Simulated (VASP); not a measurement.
# CdS (Hawleyite): gap against volume and shear, part 3 of 4

Aim: follow the gap and pressure of CdS (Hawleyite) through compression, expansion and shear. All runs use LDA. The start is a cell from a database of measured crystal structures.

VASP 6.6.1; LDA; plane waves and PAW (Cd, S).

Still holding for the runs below: Spin-orbit coupling is off here; it would split degenerate levels.

So far, least gap on mesh and path (eV): step 3 (bands, cell as listed) 0.890; step 4 (cell volume +4.0 %) 0.804; step 5 (cell volume +8.0 %) 0.720.

## 6. Bands, sheared, principal strains -2.8, -0.5, +3.4 %

The cell is sheared at fixed volume, which lowers its symmetry.

INCAR

```
SYSTEM = CdS
PREC = Accurate
ENCUT = 400
EDIFF = 1E-06
NELM = 100
ISMEAR = -1
SIGMA = 0.05
LREAL = .FALSE.
ALGO = Normal
GGA = CA
NBANDS = 21
LORBIT = 11
LWAVE = .FALSE.
LCHARG = .FALSE.
KPAR = 2
```

POSCAR

```
CdS
1.0
   -0.0529870000      2.9355920000      2.8924540000
    2.9839480000     -0.0052190000      2.8446860000
    2.9548520000      2.8587280000      0.0238770000
Cd S
1 1
Direct
    0.0000000000      0.0000000000      0.0000000000
    0.2500000000      0.2500000000      0.2500000000
```

KPOINTS

```
Automatic mesh
0
Gamma
7 7 7
0 0 0
```

KPOINTS_OPT

```
Line mode
16
Line-mode
Reciprocal
  0.00000000   0.50000000   0.00000000 X
  0.00000000   0.00000000   0.00000000 GAMMA

  0.00000000   0.00000000   0.00000000 GAMMA
  0.50000000   0.00000000   0.00000000 Y

  0.50000000   0.50000000   0.00000000 L
  0.00000000   0.00000000   0.00000000 GAMMA

  0.00000000   0.00000000   0.00000000 GAMMA
 -0.50000000  -0.50000000  -0.50000000 Z

 -0.50000000   0.00000000  -0.50000000 N
  0.00000000   0.00000000   0.00000000 GAMMA

  0.00000000   0.00000000   0.00000000 GAMMA
  0.00000000  -0.50000000  -0.50000000 M

  0.00000000   0.00000000  -0.50000000 R
  0.00000000   0.00000000   0.00000000 GAMMA
```

The projector-augmented-wave data sets are Cd and S (LDA family, release 64).

Run with:

```
$ mpirun -np 2 vasp_std
```

What it wrote:

```text
[... set-up lines as in an earlier step ...]
 entering main loop
       N       E                     dE             d eps       ncg     rms          rms(c)
DAV:   1     0.976730136641E+02    0.97673E+02   -0.75802E+03  7608   0.635E+02
DAV:   2    -0.380700862172E+01   -0.10148E+03   -0.94418E+02  8287   0.193E+02
DAV:   3    -0.787748242838E+01   -0.40705E+01   -0.40480E+01  8796   0.402E+01
DAV:   4    -0.789879449803E+01   -0.21312E-01   -0.21309E-01  8075   0.288E+00
DAV:   5    -0.789898466040E+01   -0.19016E-03   -0.19016E-03  8883   0.253E-01    0.813E+00
DAV:   6    -0.741143619748E+01    0.48755E+00   -0.46976E-01  9585   0.884E+00    0.650E+00
DAV:   7    -0.738490584136E+01    0.26530E-01   -0.13341E-01  8619   0.208E+00    0.301E+00
DAV:   8    -0.737934269515E+01    0.55631E-02   -0.13640E-02  8084   0.113E+00    0.234E-01
DAV:   9    -0.737894592095E+01    0.39677E-03   -0.12265E-03  8808   0.453E-01    0.713E-02
DAV:  10    -0.737894346985E+01    0.24511E-05   -0.11770E-04  8212   0.108E-01    0.589E-02
DAV:  11    -0.737895178581E+01   -0.83160E-05   -0.36858E-05  8112   0.346E-02    0.228E-02
DAV:  12    -0.737894926086E+01    0.25250E-05   -0.44661E-06  8723   0.225E-02    0.722E-03
DAV:  13    -0.737894934004E+01   -0.79187E-07   -0.94875E-07  5515   0.499E-03
   1 F= -.73789493E+01 E0= -.73789481E+01  d E =-.238494E-05
 Start KPOINTS_OPT (optional k-point list driver)
k-point batch [1-112\112]
       N       E                     dE             ncg
DAV:   1     0.440345115352E+04   -0.25965E+05     4904
DAV:   2    -0.727002631860E+04   -0.11673E+05     5451
DAV:   3    -0.775804798614E+04   -0.48802E+03     5637
DAV:   4    -0.776047737051E+04   -0.24294E+01     5431
DAV:   5    -0.776049740293E+04   -0.20032E-01     5768
DAV:   6    -0.776049765171E+04   -0.24878E-03     5496
DAV:   7    -0.776049765527E+04   -0.35529E-05     5119
DAV:   8    -0.776049765550E+04   -0.23310E-06     3736
```

The job ended after 49 s (2 MPI ranks of AMD EPYC 9R45, shared host; peak memory 0.53 GiB; 96 s of CPU time).

OUTCAR, selected parts (step 6):

```text
   k-points           NKPTS =    172   k-points in BZ     NKDIM =    172   number of bands    NBANDS=     21

   ENCUT  =  400.0 eV  29.40 Ry    5.42 a.u.   6.72  6.72  6.70*2*pi/ulx,y,z

   NELECT =      18.0000    total number of electrons

 E-fermi :   1.6239

 k-point     1 :       0.0000    0.0000    0.0000
  band No.  band energies     occupation
    ...
      5      -6.1755      2.00000
      6      -6.1556      2.00000
      7       1.0176      1.99999
      8       1.1383      1.99988
      9       1.2150      1.99944
     10       2.0111      0.00087
     11       7.2406      0.00000
     12       7.5519      0.00000
     13       7.7286      0.00000
     14      12.1013      0.00000
    ...

  Total       -0.9268991     -0.6710642     -0.5862701      0.4394381     -0.3987287      0.1024786
  in kB      -29.9314059    -21.6699896    -18.9318222     14.1903249    -12.8757383      3.3092375
  external PRESSURE =     -23.5110726 kB  Pullay stress =       0.0000000 kB

 POSITION                                       TOTAL-FORCE (eV/Angst)
 -----------------------------------------------------------------------------------
      0.00000      0.00000      0.00000         0.147100     -0.024220     -0.155987
      1.47145      1.44728      1.44025        -0.147100      0.024220      0.155987
 -----------------------------------------------------------------------------------
    total drift:                                0.000094      0.000013     -0.000113

  FREE ENERGIE OF THE ION-ELECTRON SYSTEM (eV)
  ---------------------------------------------------
  free  energy   TOTEN  =        -7.3789493400 eV

  energy  without entropy=       -7.3789469551  energy(sigma->0) =       -7.37894815

[... 1 part as in an earlier step ...]

[... 14 further parts left out ...]
```

The path and its labels are those of the sheared lattice, so a letter need not mean the same point as in the unstrained cell.

Numbers from this step:

* irreducible k-points: 172
* symmetry operations: 1
* free energy (TOTEN): -7.379 eV
* Fermi energy: 1.624 eV
* pressure: -2.351 GPa
* least gap on mesh and path: 0.7961 eV
* least direct gap on mesh and path: 0.7961 eV

The electronic bands at the labelled points (eV, zero at the valence-band top; v1 is the highest filled band, c1 the lowest empty one):

| point | v4 | v3 | v2 | v1 | c1 | c2 | c3 | c4 |
| --- | --- | --- | --- | --- | --- | --- | --- | --- |
| X | -6.99 | -4.60 | -0.93 | -0.79 | 2.68 | 6.64 | 6.81 | 7.19 |
| Γ | -7.37 | -0.20 | -0.08 | 0.00 | 0.80 | 6.03 | 6.34 | 6.51 |
| Y | -7.03 | -4.59 | -0.85 | -0.66 | 2.80 | 6.73 | 6.96 | 7.10 |
| jump to L | -6.89 | -4.01 | -2.20 | -1.98 | 3.12 | 3.94 | 9.04 | 10.19 |
| Γ | -7.37 | -0.20 | -0.08 | 0.00 | 0.80 | 6.03 | 6.34 | 6.51 |
| Z | -6.99 | -4.61 | -0.98 | -0.76 | 2.63 | 6.49 | 7.06 | 7.18 |
| jump to N | -6.92 | -4.10 | -2.07 | -1.98 | 3.20 | 4.04 | 8.86 | 10.17 |
| Γ | -7.37 | -0.20 | -0.08 | 0.00 | 0.80 | 6.03 | 6.34 | 6.51 |
| M | -6.99 | -4.30 | -2.00 | -1.79 | 3.30 | 4.33 | 8.57 | 10.43 |
| jump to R | -6.97 | -4.61 | -1.01 | -0.85 | 2.59 | 6.48 | 6.86 | 7.26 |
| Γ | -7.37 | -0.20 | -0.08 | 0.00 | 0.80 | 6.03 | 6.34 | 6.51 |

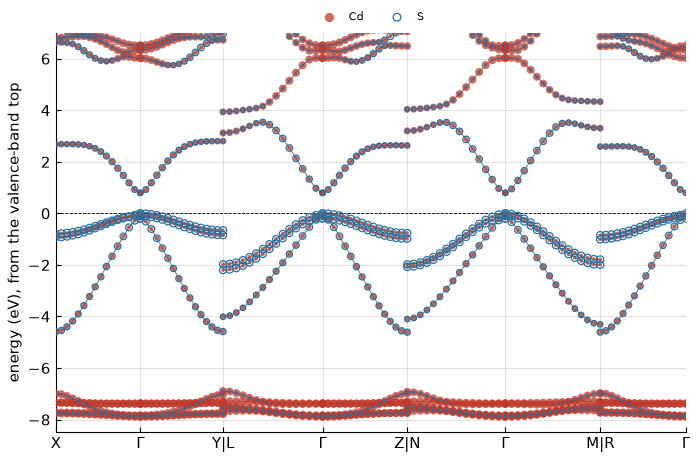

Electronic bands along the path; dots are coloured as in the legend, and their area grows with the weight.

Force by atom:

| atom | x (eV/Å) | y (eV/Å) | z (eV/Å) | size |
| --- | --- | --- | --- | --- |
| Cd1 | 0.147 | -0.024 | -0.156 | 0.216 |
| S2 | -0.147 | 0.024 | 0.156 | 0.216 |

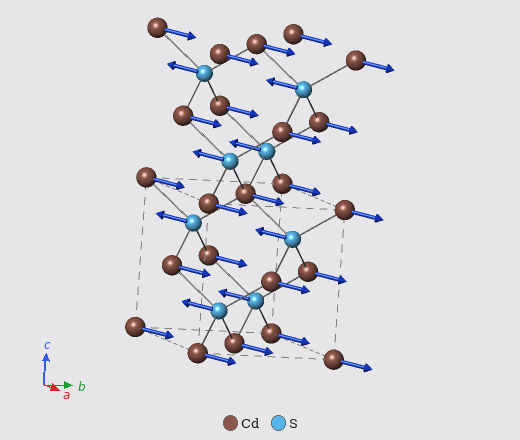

Force as arrows, the longest 0.216 eV/Å. Bonds to atoms that aren't drawn are left out. 1×1×2 conventional cells are drawn. Some periodic images of atoms are drawn too.

The gap is 0.80 eV, direct at Γ. That is -0.09 eV from the cell as listed. The pressure is -2.35 GPa, and the symmetry operations fall from 24 to 1.

## 7. Bands, volume times 0.96

The cell is compressed evenly, with fractional positions held.

INCAR is that of step 6.

POSCAR

```
CdS
1.0
    0.0000000000      2.8770830059      2.8770830059
    2.8770830059      0.0000000000      2.8770830059
    2.8770830059      2.8770830059      0.0000000000
Cd S
1 1
Direct
    0.0000000000      0.0000000000      0.0000000000
    0.2500000000      0.2500000000      0.2500000000
```

KPOINTS is that of step 6.

KPOINTS_OPT

```
Line mode
16
Line-mode
Reciprocal
  0.00000000   0.00000000   0.00000000 GAMMA
  0.50000000   0.00000000   0.50000000 X

  0.50000000   0.00000000   0.50000000 X
  0.50000000   0.25000000   0.75000000 W

  0.50000000   0.25000000   0.75000000 W
  0.37500000   0.37500000   0.75000000 K

  0.37500000   0.37500000   0.75000000 K
  0.00000000   0.00000000   0.00000000 GAMMA

  0.00000000   0.00000000   0.00000000 GAMMA
  0.50000000   0.50000000   0.50000000 L

  0.50000000   0.50000000   0.50000000 L
  0.62500000   0.25000000   0.62500000 U

  0.62500000   0.25000000   0.62500000 U
  0.50000000   0.25000000   0.75000000 W

  0.50000000   0.25000000   0.75000000 W
  0.50000000   0.50000000   0.50000000 L

  0.50000000   0.50000000   0.50000000 L
  0.37500000   0.37500000   0.75000000 K

  0.62500000   0.25000000   0.62500000 U
  0.50000000   0.00000000   0.50000000 X
```

Run with:

```
$ mpirun -np 2 vasp_std
```

What it wrote:

```text
[... set-up lines as in an earlier step ...]
 entering main loop
       N       E                     dE             d eps       ncg     rms          rms(c)
DAV:   1     0.101021278628E+03    0.10102E+03   -0.75295E+03   904   0.639E+02
DAV:   2    -0.354522011732E+01   -0.10457E+03   -0.97969E+02   958   0.197E+02
DAV:   3    -0.789643341957E+01   -0.43512E+01   -0.43249E+01  1005   0.415E+01
DAV:   4    -0.791951346994E+01   -0.23080E-01   -0.23077E-01   935   0.303E+00
DAV:   5    -0.791970328619E+01   -0.18982E-03   -0.18981E-03   995   0.255E-01    0.889E+00
DAV:   6    -0.743664855521E+01    0.48305E+00   -0.45322E-01  1120   0.910E+00    0.699E+00
DAV:   7    -0.740906316259E+01    0.27585E-01   -0.14068E-01   990   0.215E+00    0.315E+00
DAV:   8    -0.740393264841E+01    0.51305E-02   -0.14986E-02   933   0.123E+00    0.262E-01
DAV:   9    -0.740353214573E+01    0.40050E-03   -0.14271E-03  1019   0.503E-01    0.665E-02
DAV:  10    -0.740352288093E+01    0.92648E-05   -0.12557E-04   958   0.120E-01    0.578E-02
DAV:  11    -0.740353155346E+01   -0.86725E-05   -0.41328E-05   950   0.406E-02    0.264E-02
DAV:  12    -0.740352859176E+01    0.29617E-05   -0.64223E-06  1084   0.304E-02    0.858E-03
DAV:  13    -0.740352872823E+01   -0.13647E-06   -0.13216E-06   779   0.557E-03
   1 F= -.74035287E+01 E0= -.74035284E+01  d E =-.690812E-06
 Start KPOINTS_OPT (optional k-point list driver)
k-point batch [1-20\160]
       N       E                     dE             ncg
DAV:   1     0.528768131397E+03   -0.58437E+04      856
DAV:   2    -0.158829718426E+04   -0.21171E+04      968
DAV:   3    -0.167198367772E+04   -0.83686E+02     1000
DAV:   4    -0.167237525774E+04   -0.39158E+00      968
DAV:   5    -0.167237831109E+04   -0.30533E-02     1005
DAV:   6    -0.167237834589E+04   -0.34806E-04      997
DAV:   7    -0.167237834631E+04   -0.42266E-06      848
[...]
k-point batch [141-160\160]
       N       E                     dE             ncg
DAV:   1     0.269477944279E+03   -0.11196E+05      904
DAV:   2    -0.168982568838E+04   -0.19593E+04      951
DAV:   3    -0.176335441639E+04   -0.73529E+02     1031
DAV:   4    -0.176372258921E+04   -0.36817E+00      960
DAV:   5    -0.176372569693E+04   -0.31077E-02     1046
DAV:   6    -0.176372573603E+04   -0.39101E-04      997
DAV:   7    -0.176372573658E+04   -0.55255E-06      950
```

Elapsed: 22 s, on 2 MPI ranks; peak memory 0.28 GiB; 42 s of CPU time.

OUTCAR, selected parts (step 7):

```text
   ENCUT  =  400.0 eV  29.40 Ry    5.42 a.u.   6.64  6.64  6.64*2*pi/ulx,y,z

   NELECT =      18.0000    total number of electrons

 E-fermi :   2.0173

 k-point     1 :       0.0000    0.0000    0.0000
  band No.  band energies     occupation
    ...
      5      -5.9028      2.00000
      6      -5.9028      2.00000
      7       1.4967      1.99994
      8       1.4967      1.99994
      9       1.4967      1.99994
     10       2.4744      0.00021
     11       7.8432      0.00000
     12       7.8432      0.00000
     13       7.8432      0.00000
     14      12.7963      0.00000
    ...

  Total        0.0623705      0.0623705      0.0623705      0.0000000      0.0000000      0.0000000
  in kB        2.0979877      2.0979877      2.0979877      0.0000000      0.0000000      0.0000000
  external PRESSURE =       2.0979877 kB  Pullay stress =       0.0000000 kB

 POSITION                                       TOTAL-FORCE (eV/Angst)
 -----------------------------------------------------------------------------------
      0.00000      0.00000      0.00000        -0.000000     -0.000000      0.000000
      1.43854      1.43854      1.43854         0.000000      0.000000     -0.000000
 -----------------------------------------------------------------------------------
    total drift:                                0.000000      0.000000      0.000000

  FREE ENERGIE OF THE ION-ELECTRON SYSTEM (eV)
  ---------------------------------------------------
  free  energy   TOTEN  =        -7.4035287282 eV

  energy  without entropy=       -7.4035280374  energy(sigma->0) =       -7.40352838

[... 4 parts as in an earlier step ...]

[... 12 further parts left out ...]
```

This step gave:

| Property | Result |
| --- | --- |
| irreducible k-points | 20 |
| symmetry operations | 24 |
| free energy (TOTEN) | -7.404 eV |
| Fermi energy | 2.017 eV |
| pressure | 0.2098 GPa |
| least gap on mesh and path | 0.9776 eV |
| least direct gap on mesh and path | 0.9777 eV |

The electronic bands at the labelled points (eV, zero at the valence-band top; v1 is the highest filled band, c1 the lowest empty one):

| point | v4 | v3 | v2 | v1 | c1 | c2 | c3 | c4 |
| --- | --- | --- | --- | --- | --- | --- | --- | --- |
| Γ | -7.40 | 0.00 | 0.00 | 0.00 | 0.98 | 6.35 | 6.35 | 6.35 |
| X | -6.91 | -4.24 | -2.07 | -2.07 | 3.24 | 4.21 | 9.13 | 10.79 |
| W | -6.68 | -4.21 | -2.53 | -2.40 | 5.23 | 5.47 | 7.10 | 7.82 |
| K | -6.75 | -4.24 | -2.80 | -1.69 | 4.00 | 5.39 | 8.35 | 8.99 |
| Γ | -7.40 | 0.00 | 0.00 | 0.00 | 0.98 | 6.35 | 6.35 | 6.35 |
| L | -6.98 | -4.78 | -0.83 | -0.83 | 2.84 | 6.84 | 6.84 | 7.34 |
| U | -6.75 | -4.24 | -2.80 | -1.69 | 4.00 | 5.39 | 8.35 | 8.99 |
| W | -6.68 | -4.21 | -2.53 | -2.40 | 5.23 | 5.47 | 7.10 | 7.82 |
| L | -6.98 | -4.78 | -0.83 | -0.83 | 2.84 | 6.84 | 6.84 | 7.34 |
| K | -6.75 | -4.24 | -2.80 | -1.69 | 4.00 | 5.39 | 8.35 | 8.99 |
| jump to U | -6.75 | -4.24 | -2.80 | -1.69 | 4.00 | 5.39 | 8.35 | 8.99 |
| X | -6.91 | -4.24 | -2.07 | -2.07 | 3.24 | 4.21 | 9.13 | 10.79 |

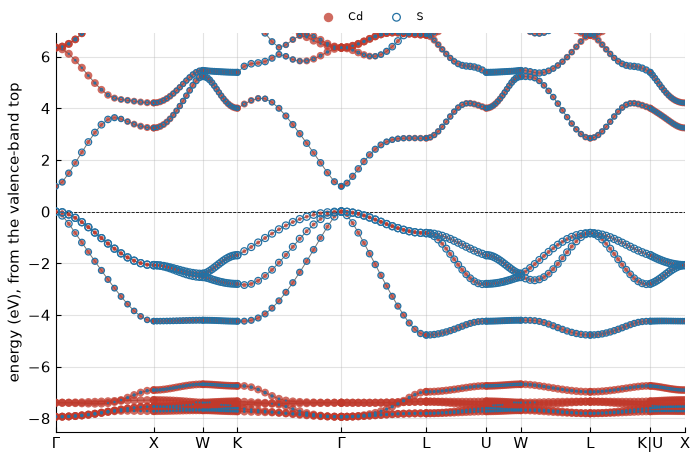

Electronic bands along the path; dots are coloured as in the legend, and their area grows with the weight.

The gap is 0.98 eV, direct at Γ. That is +0.09 eV from the cell as listed. The pressure is 0.21 GPa.

## 8. Bands, volume times 0.92

The cell is scaled evenly once more. A prediction first. A parabola through the 4 pressures of evenly scaled cells so far, P = -2.40 -58.4 t +131 t² GPa with t = ln(V/V₁) and V₁ the volume at scale 1, gives 3.39 GPa at t = -0.0834. A straight line through the gaps, 0.889 -2.19 t eV, gives 1.07 eV.

INCAR is that of step 7.

POSCAR

```
CdS
1.0
    0.0000000000      2.8365553117      2.8365553117
    2.8365553117      0.0000000000      2.8365553117
    2.8365553117      2.8365553117      0.0000000000
Cd S
1 1
Direct
    0.0000000000      0.0000000000      0.0000000000
    0.2500000000      0.2500000000      0.2500000000
```

KPOINTS is that of step 7.

KPOINTS_OPT is that of step 7.

Run with:

```
$ mpirun -np 2 vasp_std
```

What it wrote:

```text
[... set-up lines as in an earlier step ...]
 entering main loop
       N       E                     dE             d eps       ncg     rms          rms(c)
DAV:   1     0.940473340052E+02    0.94047E+02   -0.76451E+03   912   0.640E+02
DAV:   2    -0.415770363267E+01   -0.98205E+02   -0.92045E+02   950   0.193E+02
DAV:   3    -0.787641577563E+01   -0.37187E+01   -0.36989E+01  1021   0.393E+01
DAV:   4    -0.789445931854E+01   -0.18044E-01   -0.18042E-01   935   0.268E+00
DAV:   5    -0.789460339993E+01   -0.14408E-03   -0.14408E-03  1022   0.223E-01    0.979E+00
DAV:   6    -0.740972389102E+01    0.48488E+00   -0.44531E-01  1121   0.941E+00    0.758E+00
DAV:   7    -0.738037584831E+01    0.29348E-01   -0.14863E-01   980   0.224E+00    0.329E+00
DAV:   8    -0.737561163679E+01    0.47642E-02   -0.16470E-02   948   0.132E+00    0.297E-01
DAV:   9    -0.737521526278E+01    0.39637E-03   -0.15952E-03  1014   0.540E-01    0.621E-02
DAV:  10    -0.737520234988E+01    0.12913E-04   -0.12795E-04   983   0.128E-01    0.549E-02
DAV:  11    -0.737520983175E+01   -0.74819E-05   -0.38637E-05   950   0.423E-02    0.272E-02
DAV:  12    -0.737520755662E+01    0.22751E-05   -0.63108E-06  1061   0.330E-02    0.949E-03
DAV:  13    -0.737520786076E+01   -0.30414E-06   -0.17201E-06   870   0.607E-03
   1 F= -.73752079E+01 E0= -.73752077E+01  d E =-.298345E-06
 Start KPOINTS_OPT (optional k-point list driver)
k-point batch [1-20\160]
       N       E                     dE             ncg
DAV:   1     0.624290074795E+03   -0.57951E+04      864
DAV:   2    -0.149614579607E+04   -0.21204E+04      955
DAV:   3    -0.157948059321E+04   -0.83335E+02     1013
DAV:   4    -0.157986561354E+04   -0.38502E+00      958
DAV:   5    -0.157986845288E+04   -0.28393E-02     1021
DAV:   6    -0.157986848405E+04   -0.31171E-04      994
DAV:   7    -0.157986848442E+04   -0.36626E-06      866
[...]
k-point batch [141-160\160]
       N       E                     dE             ncg
DAV:   1     0.422901319473E+03   -0.11031E+05      888
DAV:   2    -0.160039672692E+04   -0.20233E+04      959
DAV:   3    -0.167594739052E+04   -0.75551E+02     1054
DAV:   4    -0.167630324988E+04   -0.35586E+00      945
DAV:   5    -0.167630610428E+04   -0.28544E-02     1062
DAV:   6    -0.167630613839E+04   -0.34109E-04      974
DAV:   7    -0.167630613883E+04   -0.44250E-06      926
```

Wall time 22 s (2 MPI ranks); peak memory 0.28 GiB.

Parts of OUTCAR (step 8):

```text
   ENCUT  =  400.0 eV  29.40 Ry    5.42 a.u.   6.54  6.54  6.54*2*pi/ulx,y,z

   NELECT =      18.0000    total number of electrons

 E-fermi :   2.4669

 k-point     1 :       0.0000    0.0000    0.0000
  band No.  band energies     occupation
    ...
      5      -5.6291      2.00000
      6      -5.6291      2.00000
      7       1.9029      1.99997
      8       1.9029      1.99997
      9       1.9029      1.99997
     10       2.9697      0.00009
     11       8.2259      0.00000
     12       8.2259      0.00000
     13       8.2259      0.00000
     14      13.4316      0.00000
    ...

  Total        0.9999283      0.9999283      0.9999283     -0.0000000     -0.0000000     -0.0000000
  in kB       35.0974604     35.0974604     35.0974604     -0.0000000     -0.0000000     -0.0000000
  external PRESSURE =      35.0974604 kB  Pullay stress =       0.0000000 kB

 POSITION                                       TOTAL-FORCE (eV/Angst)
 -----------------------------------------------------------------------------------
      0.00000      0.00000      0.00000        -0.000000     -0.000000     -0.000000
      1.41828      1.41828      1.41828         0.000000      0.000000      0.000000
 -----------------------------------------------------------------------------------
    total drift:                                0.000000      0.000000      0.000001

  FREE ENERGIE OF THE ION-ELECTRON SYSTEM (eV)
  ---------------------------------------------------
  free  energy   TOTEN  =        -7.3752078608 eV

  energy  without entropy=       -7.3752075624  energy(sigma->0) =       -7.37520771

[... 4 parts as in an earlier step ...]

[... 12 further parts left out ...]
```

This step gave:

```
free energy (TOTEN)               : -7.375 eV
Fermi energy                      : 2.467 eV
pressure                          : 3.510 GPa
least gap on mesh and path        : 1.067 eV
least direct gap on mesh and path : 1.067 eV
```

The electronic bands at the labelled points (eV, zero at the valence-band top; v1 is the highest filled band, c1 the lowest empty one):

| point | v4 | v3 | v2 | v1 | c1 | c2 | c3 | c4 |
| --- | --- | --- | --- | --- | --- | --- | --- | --- |
| Γ | -7.53 | 0.00 | 0.00 | 0.00 | 1.07 | 6.32 | 6.32 | 6.32 |
| X | -7.00 | -4.44 | -2.24 | -2.24 | 3.16 | 4.23 | 9.33 | 11.05 |
| W | -6.74 | -4.43 | -2.75 | -2.56 | 5.22 | 5.64 | 7.17 | 7.81 |
| K | -6.81 | -4.47 | -3.00 | -1.82 | 3.97 | 5.49 | 8.45 | 9.07 |
| Γ | -7.53 | 0.00 | 0.00 | 0.00 | 1.07 | 6.32 | 6.32 | 6.32 |
| L | -7.07 | -5.06 | -0.90 | -0.90 | 2.89 | 6.83 | 6.83 | 7.46 |
| U | -6.81 | -4.47 | -3.00 | -1.82 | 3.97 | 5.49 | 8.45 | 9.07 |
| W | -6.74 | -4.43 | -2.75 | -2.56 | 5.22 | 5.64 | 7.17 | 7.81 |
| L | -7.07 | -5.06 | -0.90 | -0.90 | 2.89 | 6.83 | 6.83 | 7.46 |
| K | -6.81 | -4.47 | -3.00 | -1.82 | 3.97 | 5.49 | 8.45 | 9.07 |
| jump to U | -6.81 | -4.47 | -3.00 | -1.82 | 3.97 | 5.49 | 8.45 | 9.07 |
| X | -7.00 | -4.44 | -2.24 | -2.24 | 3.16 | 4.23 | 9.33 | 11.05 |

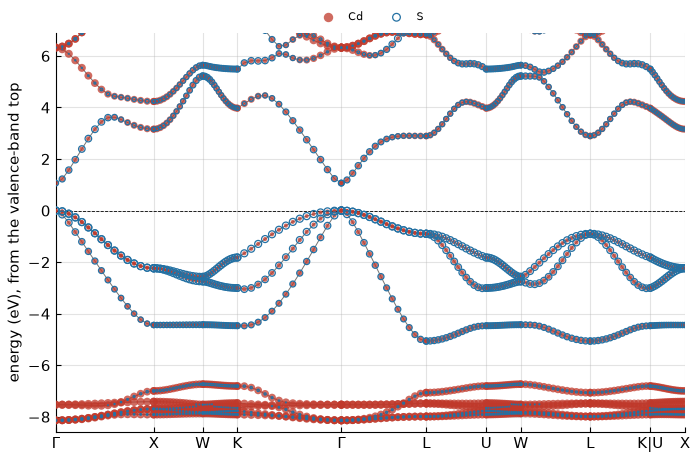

Electronic bands along the path; dots are coloured as in the legend, and their area grows with the weight.

The gap is 1.07 eV, direct at Γ. That is +0.18 eV from the cell as listed. The pressure is 3.51 GPa. The parabola predicted 3.39 GPa, -0.12 GPa off. The line predicted a gap of 1.07 eV, +0.00 eV off.

(Continued in part 4 of 4.)

[Lines on the potential files, build, host, timing and source positions are cut from VASP's logs without a mark.]

[Logs are printed without paths, hosts, clocks, repeated set-up lines and the standing remarks that a program may print on its own settings, such as how far it seeks lower states.]

[Hosts, paths, dates, database ids (printed as entryN), source tags and the programs' standing remarks are cut or masked in the printed files.]

[A measured line is paired with the nearest computed mode of its activity, which favours agreement.]

[In band tables of VASP the shares of atoms and orbitals are scaled to a sum of 1 inside the atoms' spheres.]
